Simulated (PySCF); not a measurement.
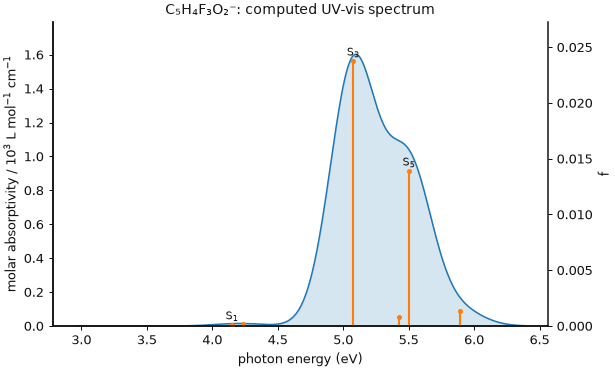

Computed absorption of C₅H₄F₃O₂⁻, SMILES O=C([O-])/C=C/CC(F)(F)F. Vertical TDDFT excitations, B3LYP/def2-SVPD (IEF-PCM cyclohexane) in PySCF 2.14.0, at a PBE0-D3(BJ)/def2-SVP geometry (no frequency check). Only the first 6 singlet excitations are included; each is broadened by a Gaussian of 1/e half-width 0.25 eV. Sticks give oscillator strengths (right axis).

> Which of the computed transitions is the brightest, and what character does the calculation give it?

S3 at 5.08 eV (244 nm), f = 0.024, mainly HOMO−2 → LUMO (97 %).

> List the transitions behind the spectrum.

| state | E (eV) | λ (nm) | f | main character |
| --- | --- | --- | --- | --- |
| S1 | 4.15 | 299 | 0.000 | HOMO → LUMO (97 %) |
| S2 | 4.24 | 293 | 0.000 | HOMO−1 → LUMO (97 %) |
| S3 | 5.08 | 244 | 0.024 | HOMO−2 → LUMO (97 %) |
| S4 | 5.43 | 229 | 0.001 | HOMO → LUMO+1 (92 %) |
| S5 | 5.50 | 225 | 0.014 | HOMO−1 → LUMO+1 (92 %) |
| S6 | 5.89 | 210 | 0.001 | HOMO−2 → LUMO+1 (95 %) |

Caveats: one conformer of a flexible molecule; core orbitals are frozen in the response.

Timing: the TDDFT B3LYP/def2-SVPD run behind this (14 atoms in its input) needed 52 s of wall time on one thread of Intel Xeon at 2.8 GHz, with a peak memory of 1.1 GiB. The host was shared with other jobs.
